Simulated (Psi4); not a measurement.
# CHAlS₂: interaction calculation (part 1 of 2)

CHAlS₂, computed with BLYP/def2-SVPD, RKS, dispersion D4 (Psi4 1.11).

The geometry comes from this level: GFN2-xTB.

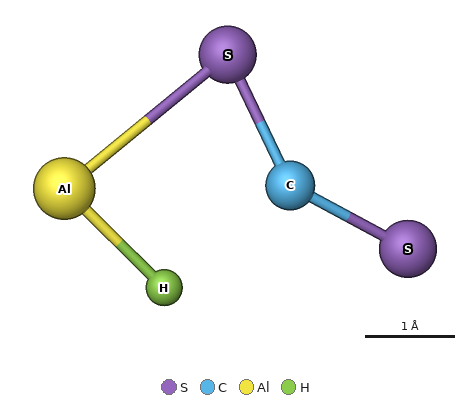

*The structure as given in the input (ball-and-stick view, seen at a tilt). Sticks mark near contacts.*

### The input (calc.dat)
```
memory 1600 MB

molecule dimer {
  0 1
  S      0.976730    -0.828300     0.850560
  C     -0.301210    -0.549860    -0.130630
  S     -1.483450    -1.293900    -0.872350
  --
  0 1
  Al     1.132740     1.744670     0.541600
  H     -0.173490     1.427870    -0.360640
  symmetry c1
  no_reorient
  no_com
}

set reference rks

e, wfn = energy('blyp-d4/def2-SVPD', bsse_type=['cp', 'nocp'], return_wfn=True)
```

Hardware: 1 thread of Intel Xeon @ 2.60GHz (Ice Lake), 24 GiB of memory available, shared host.

Launched with:
```bash
psi4 -i calc.dat -o calc.out -n 1
```

### Output
```
Psi4 1.11 release

  //>>>>>>>>>>>>>>>>>>>>>>>>>>>>>>>>>>>//
  //   ManyBody Setup: N-Body Levels 2 //
  //<<<<<<<<<<<<<<<<<<<<<<<<<<<<<<<<<<<//

    Model chemistry "(auto)" (§A):          5
        Number of 1-body computations:      4 (nocp: 2, cp: 2, vmfc_compute: 0)
        Number of 2-body computations:      1 (nocp: 1, cp: 1, vmfc_compute: 0)

    -----------------------------------------------------------------------
                               Psi4 1.11 release

    h
    h
    h

    -----------------------------------------------------------------------

    Memory:     1.5 GiB
    Threads:    1
                ecpint, einsums, f̶o̶r̶t̶e̶, gauxc, gcp, g̶d̶m̶a̶, geometric, g̶p̶u̶_̶d̶f̶c̶c̶,
                i̶n̶t̶e̶g̶r̶a̶t̶o̶r̶x̶x̶, i̶p̶i̶, libefp, m̶d̶i̶, m̶p̶2̶d̶, m̶r̶c̶c̶, ooo,
                o̶p̶e̶n̶f̶e̶r̶m̶i̶o̶n̶p̶s̶i̶4̶, pcmsolver, p̶s̶i̶4̶f̶o̶c̶k̶c̶i̶, p̶s̶i̶x̶a̶s̶,
                p̶y̶e̶i̶n̶s̶u̶m̶s̶, r̶e̶s̶p̶, s̶i̶m̶i̶n̶t̶, s̶n̶s̶m̶p̶2̶,
                v̶2̶r̶d̶m̶_̶c̶a̶s̶s̶c̶f̶

   => Loading Basis Set <=

    Name: DEF2-SVPD
    Role: ORBITAL
    Keyword: BASIS

   => BLYP-D4(BJ,EEQ)ATM: Empirical Dispersion <=

        a1 =       0.444889
        a2 =       4.093301
       alp =      16.000000
        s6 =       1.000000
        s8 =       2.340767
        s9 =       1.000000
        ga =       3.000000
        gc =       2.000000
        wf =       6.000000

         ---------------------------------------------------------
                                   SCF
                              RKS Reference
                        1 Threads,   1525 MiB Core
         ---------------------------------------------------------

  ==> Geometry <==

    Molecular point group: c1
    Full point group: C1

    Geometry (in Bohr), charge = 0, multiplicity = 1:

       Center              X                  Y                   Z               Mass
    ------------   -----------------  -----------------  -----------------  -----------------
         S            1.845752198518    -1.565260149717     1.607325453269    31.972071174400
         C           -0.569204406249    -1.039084807344    -0.246854923769    12.000000000000
         S           -2.803314220810    -2.445116633730    -1.648502585543    31.972071174400

  Running in c1 symmetry.

  Rotational constants: A =      0.26924  B =      0.10149  C =      0.07371 [cm^-1]
  Rotational constants: A =   8071.74903  B =   3042.73069  C =   2209.74440 [MHz]
  Nuclear repulsion =  107.761864791257167

  Charge       = 0
  Multiplicity = 1
  Electrons    = 38
  Nalpha       = 19
  Nbeta        = 19

  ==> Algorithm <==

  SCF Algorithm Type is DF.
  DIIS enabled.
  MOM disabled.
  Fractional occupation disabled.
  Guess Type is SAD.
  Energy threshold   = 1.00e-06
  Density threshold  = 1.00e-06
  Integral threshold = 1.00e-12

  ==> Primary Basis <==

  Basis Set: DEF2-SVPD
    Blend: DEF2-SVPD
    Number of shells: 30
    Number of basis functions: 74
    Number of Cartesian functions: 80
    Spherical Harmonics?: true
    Max angular momentum: 2

  ==> DFT Potential <==

   => LibXC <=

    Version 7.1.2

   => Composite Functional: BLYP-D4BJEEQATM <=

    BLYP GGA Exchange-Correlation Functional

    Deriv               =              1
    GGA                 =           TRUE
    Meta                =          FALSE

    Exchange Hybrid     =          FALSE
    MP2 Hybrid          =          FALSE

   => Exchange Functionals <=

    1.0000     XC_GGA_X_B88

   => Correlation Functionals <=

    1.0000     XC_GGA_C_LYP

   => LibXC Density Thresholds  <==

    XC_GGA_C_LYP:  1.00E-14
    XC_GGA_X_B88:  1.00E-15

   => Molecular Quadrature <=

    Radial Scheme          =       TREUTLER
    Pruning Scheme         =           NONE
    Nuclear Scheme         =       TREUTLER

    Blocking Scheme        =         OCTREE
    BS radius alpha        =              1
    Pruning alpha          =              1
    Radial Points          =             75
    Spherical Points       =            302
    Total Points           =          65646
    Total Blocks           =            571
    Max Points             =            255
    Max Functions          =             73
    Weights Tolerance      =       1.00E-15

   => Loading Basis Set <=

    Name: (DEF2-SVPD AUX)
    Role: JKFIT
    Keyword: DF_BASIS_SCF

  ==> Integral Setup <==

  DFHelper Memory: AOs need 0.015 GiB; user supplied 0.994 GiB.
  SCF_SUBTYPE=INCORE selected. In-core MEM_DF algorithm will be used.
  Using in-core AOs.

  ==> MemDFJK: Density-Fitted J/K Matrices <==

    J tasked:                   Yes
    K tasked:                    No
    wK tasked:                   No
    Memory [MiB]:              1017
    Algorithm:                 Core
    Schwarz Cutoff:           1E-12
    Mask sparsity (%):       0.9861
    Fitting Condition:        1E-10

   => Auxiliary Basis Set <=

  Basis Set: (DEF2-SVPD AUX)
    Blend: DEF2-UNIVERSAL-JKFIT
    Number of shells: 101
    Number of basis functions: 331
    Number of Cartesian functions: 399
    Spherical Harmonics?: true
    Max angular momentum: 4

  Cached 100.0% of DFT collocation blocks in 0.124 [GiB].

  Minimum eigenvalue in the overlap matrix is 7.7055283338E-04.
  Reciprocal condition number of the overlap matrix is 1.2892747095E-04.
    Using symmetric orthogonalization.

  ==> Pre-Iterations <==

  SCF Guess: Superposition of Atomic Densities via on-the-fly atomic UHF (no occupation information).

   -------------------------
    Irrep   Nso     Nmo
   -------------------------
     A         74      74
   -------------------------
    Total      74      74
   -------------------------

  ==> Iterations <==

                           Total Energy        Delta E     RMS |[F,P]|

   @DF-RKS iter SAD:  -834.02731084558400   -8.34027e+02   0.00000e+00
   @DF-RKS iter   1:  -834.02210218512494    5.20866e-03   7.49729e-03 ADIIS/DIIS
   @DF-RKS iter   2:  -833.24411950125193    7.77983e-01   1.53557e-02 ADIIS/DIIS
   @DF-RKS iter   3:  -834.15369296218910   -9.09573e-01   3.72320e-03 ADIIS/DIIS
   @DF-RKS iter   4:  -834.18153663208273   -2.78437e-02   1.96818e-03 ADIIS/DIIS
   @DF-RKS iter   5:  -834.16509790329781    1.64387e-02   2.75955e-03 ADIIS/DIIS
   @DF-RKS iter   6:  -834.19850969981906   -3.34118e-02   2.38344e-04 ADIIS/DIIS
   @DF-RKS iter   7:  -834.19868398470567   -1.74285e-04   6.12464e-05 DIIS
   @DF-RKS iter   8:  -834.19869701870311   -1.30340e-05   1.67944e-05 DIIS
   @DF-RKS iter   9:  -834.19869813925209   -1.12055e-06   3.56612e-06 DIIS
   @DF-RKS iter  10:  -834.19869818133191   -4.20798e-08   4.55800e-07 DIIS
  Energy and wave function converged.

  ==> Post-Iterations <==

   Electrons on quadrature grid:
      Ntotal   =   37.9999992285 ; deviation = -7.715e-07

    Orbital Energies [Eh]
    ---------------------

    Doubly Occupied:

       1A    -88.146305     2A    -88.141721     3A    -10.041876
       4A     -7.720539     5A     -7.714323     6A     -5.756110
       7A     -5.750693     8A     -5.750292     9A     -5.749795
      10A     -5.743898    11A     -5.743427    12A     -0.775070
      13A     -0.684785    14A     -0.461974    15A     -0.384083
      16A     -0.344045    17A     -0.342121    18A     -0.242925
      19A     -0.235978

    Virtual:

      20A     -0.147805    21A     -0.110505    22A      0.003861
      23A      0.003981    24A      0.021809    25A      0.043485
      26A      0.049557    27A      0.059108    28A      0.072510
      29A      0.094580    30A      0.098059    31A      0.111404
      32A      0.121556    33A      0.139170    34A      0.163690
      35A      0.174104    36A      0.185383    37A      0.197979
      38A      0.208975    39A      0.235078    40A      0.244414
      41A      0.311392    42A      0.326637    43A      0.331960
      44A      0.354018    45A      0.365733    46A      0.404158
      47A      0.454820    48A      0.545739    49A      0.590990
      50A      0.633042    51A      0.682469    52A      0.692837
      53A      0.708119    54A      0.723591    55A      0.731194
      56A      0.732707    57A      0.734531    58A      0.755414
      59A      0.759694    60A      0.801214    61A      0.875768
      62A      0.892824    63A      0.943056    64A      0.968366
      65A      1.022789    66A      1.052991    67A      1.150543
      68A      1.255670    69A      1.308664    70A      1.723559
      71A      1.738313    72A      1.830627    73A      2.128981
      74A      2.359876

    Final Occupation by Irrep:
              A
    DOCC [    19 ]
    NA   [    19 ]
    NB   [    19 ]

  @DF-RKS Final Energy:  -834.19869818133191

   => Energetics <=

    Nuclear Repulsion Energy =            107.7618647912571674
    One-Electron Energy =               -1364.0721711240898912
    Two-Electron Energy =                 478.7586321124669553
    DFT Exchange-Correlation Energy =     -56.6406118631540707
    Empirical Dispersion Energy =          -0.0064120978122682
    VV10 Nonlocal Energy =                  0.0000000000000000
    Total Energy =                       -834.1986981813319062

Computation Completed

Properties will be evaluated at   0.000000,   0.000000,   0.000000 [a0]

Properties computed using the SCF density matrix

 Multipole Moments:

 ------------------------------------------------------------------------------------
     Multipole            Electronic (a.u.)      Nuclear  (a.u.)        Total (a.u.)
 ------------------------------------------------------------------------------------

 L = 1.  Multiply by 2.5417464519 to convert [e a0] to [Debye]
 Dipole X            :         18.6561562          -18.7362188           -0.0800626
 Dipole Y            :         70.1902038          -70.4005374           -0.2103335
 Dipole Z            :          2.1162403           -2.1399637           -0.0237234
 Magnitude           :                                                    0.2263029

 ------------------------------------------------------------------------------------

	total time  =          2 seconds =       0.03 minutes

    Psi4 run time: 0:00:02.32

    -----------------------------------------------------------------------
                               Psi4 1.11 release

    h
    h
    h

    -----------------------------------------------------------------------

    Memory:     1.5 GiB
    Threads:    1
                ecpint, einsums, f̶o̶r̶t̶e̶, gauxc, gcp, g̶d̶m̶a̶, geometric, g̶p̶u̶_̶d̶f̶c̶c̶,
                i̶n̶t̶e̶g̶r̶a̶t̶o̶r̶x̶x̶, i̶p̶i̶, libefp, m̶d̶i̶, m̶p̶2̶d̶, m̶r̶c̶c̶, ooo,
                o̶p̶e̶n̶f̶e̶r̶m̶i̶o̶n̶p̶s̶i̶4̶, pcmsolver, p̶s̶i̶4̶f̶o̶c̶k̶c̶i̶, p̶s̶i̶x̶a̶s̶,
                p̶y̶e̶i̶n̶s̶u̶m̶s̶, r̶e̶s̶p̶, s̶i̶m̶i̶n̶t̶, s̶n̶s̶m̶p̶2̶,
                v̶2̶r̶d̶m̶_̶c̶a̶s̶s̶c̶f̶

  ==> Geometry <==

    Molecular point group: c1
    Full point group: C1

    Geometry (in Bohr), charge = 0, multiplicity = 1:

       Center              X                  Y                   Z               Mass
    ------------   -----------------  -----------------  -----------------  -----------------
         AL           2.140568371351     3.296948479302     1.023475669548    26.981538530000
         H           -0.327848585506     2.698283242757    -0.681510829885     1.007825032230

  Running in c1 symmetry.

  Rotational constants: A =     13.53861  B =      0.13418  C =      0.13286 [cm^-1]
  Rotational constants: A = 405877.33305  B =   4022.63138  C =   3983.15453 [MHz]
  Nuclear repulsion =    4.249532234469506

  Charge       = 0
  Multiplicity = 1
  Electrons    = 14
  Nalpha       = 7
  Nbeta        = 7

  ==> Primary Basis <==

  Basis Set: DEF2-SVPD
    Blend: DEF2-SVPD
    Number of shells: 14
    Number of basis functions: 32
    Number of Cartesian functions: 34
    Spherical Harmonics?: true
    Max angular momentum: 2

   => Molecular Quadrature <=

    Radial Scheme          =       TREUTLER
    Pruning Scheme         =           NONE
    Nuclear Scheme         =       TREUTLER

    Blocking Scheme        =         OCTREE
    BS radius alpha        =              1
    Pruning alpha          =              1
    Radial Points          =             75
    Spherical Points       =            302
    Total Points           =          44057
    Total Blocks           =            385
    Max Points             =            256
    Max Functions          =             32
    Weights Tolerance      =       1.00E-15

  ==> Integral Setup <==

  DFHelper Memory: AOs need 0.001 GiB; user supplied 1.078 GiB.
  SCF_SUBTYPE=INCORE selected. In-core MEM_DF algorithm will be used.
  Using in-core AOs.

  ==> MemDFJK: Density-Fitted J/K Matrices <==

    J tasked:                   Yes
    K tasked:                    No
    wK tasked:                   No
    Memory [MiB]:              1104
    Algorithm:                 Core
    Schwarz Cutoff:           1E-12
    Mask sparsity (%):       0.0000
    Fitting Condition:        1E-10

   => Auxiliary Basis Set <=

  Basis Set: (DEF2-SVPD AUX)
    Blend: DEF2-UNIVERSAL-JKFIT
    Number of shells: 44
    Number of basis functions: 146
    Number of Cartesian functions: 175
    Spherical Harmonics?: true
    Max angular momentum: 4

  Cached 100.0% of DFT collocation blocks in 0.039 [GiB].

  Minimum eigenvalue in the overlap matrix is 7.8166162127E-03.
  Reciprocal condition number of the overlap matrix is 2.0701839623E-03.
    Using symmetric orthogonalization.

  ==> Pre-Iterations <==

  SCF Guess: Superposition of Atomic Densities via on-the-fly atomic UHF (no occupation information).

   -------------------------
    Irrep   Nso     Nmo
   -------------------------
     A         32      32
   -------------------------
    Total      32      32
   -------------------------

  ==> Iterations <==

                           Total Energy        Delta E     RMS |[F,P]|

   @DF-RKS iter SAD:  -242.58805569719647   -2.42588e+02   0.00000e+00
   @DF-RKS iter   1:  -242.86547797678270   -2.77422e-01   5.54339e-03 ADIIS/DIIS
   @DF-RKS iter   2:  -242.88236831467998   -1.68903e-02   3.67231e-03 ADIIS/DIIS
   @DF-RKS iter   3:  -242.89954438994948   -1.71761e-02   5.92556e-04 ADIIS/DIIS
   @DF-RKS iter   4:  -242.90006116604457   -5.16776e-04   9.07025e-05 DIIS
   @DF-RKS iter   5:  -242.90007007354504   -8.90750e-06   1.23447e-05 DIIS
   @DF-RKS iter   6:  -242.90007026174408   -1.88199e-07   5.19898e-07 DIIS
  Energy and wave function converged.

  ==> Post-Iterations <==

   Electrons on quadrature grid:
      Ntotal   =   13.9999999341 ; deviation = -6.593e-08

    Final Occupation by Irrep:
              A
    DOCC [     7 ]
    NA   [     7 ]
    NB   [     7 ]

  @DF-RKS Final Energy:  -242.90007026174408

   => Energetics <=

    Nuclear Repulsion Energy =              4.2495322344695063
    One-Electron Energy =                -345.6924045056489376
    Two-Electron Energy =                 117.4861507958124776
    DFT Exchange-Correlation Energy =     -18.9422011147441225
    Empirical Dispersion Energy =          -0.0011476716329544
    VV10 Nonlocal Energy =                  0.0000000000000000
    Total Energy =                       -242.9000702617440766

Computation Completed

Properties will be evaluated at   0.000000,   0.000000,   0.000000 [a0]

Properties computed using the SCF density matrix

 Multipole Moments:

 ------------------------------------------------------------------------------------
     Multipole            Electronic (a.u.)      Nuclear  (a.u.)        Total (a.u.)
 ------------------------------------------------------------------------------------
```

Time and hardware: the Psi4 run behind this (5 atoms in its input) took 17 s of wall time on one thread of Intel Xeon at 2.6 GHz (Ice Lake). The machine was shared with other jobs.
